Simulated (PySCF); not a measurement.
```xyz
5
charge 0, multiplicity 1
Br    1.9150   -0.8067   -0.5848
Si    0.0026    0.0050    0.1607
Br   -1.6459   -1.2807   -0.5457
Br   -0.2757    2.0396   -0.6479
H     0.0126    0.0456    1.6006
```

Work out the structure from the coordinates.

It has 5 atoms: 3 bromine, 1 hydrogen and 1 silicon (Br₃HSi). Its SMILES string is `Br[SiH](Br)Br`. Among its groups: Si–H bond. The point group is C3v. Coordination: 1 Si tetrahedral.

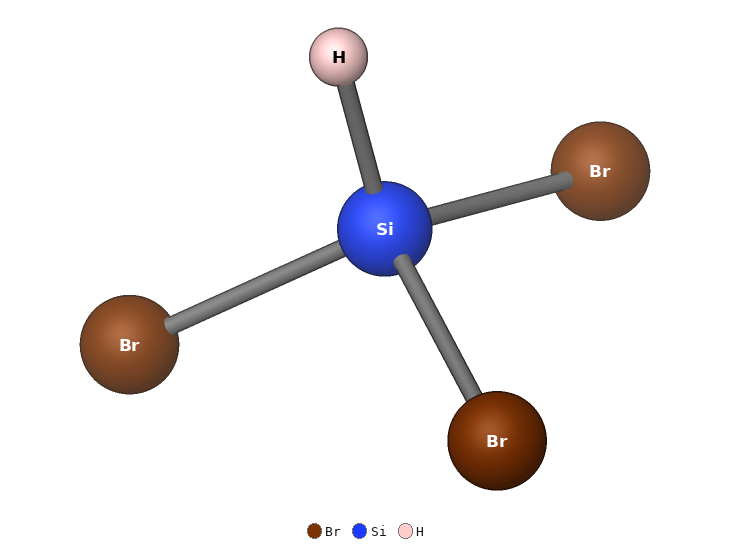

The picture comes from a calculation with PySCF.

Cost: the TDDFT PBE0/def2-SVPD run behind this (5 atoms in its input) needed 20 s (wall time) on one thread (processor not recorded).
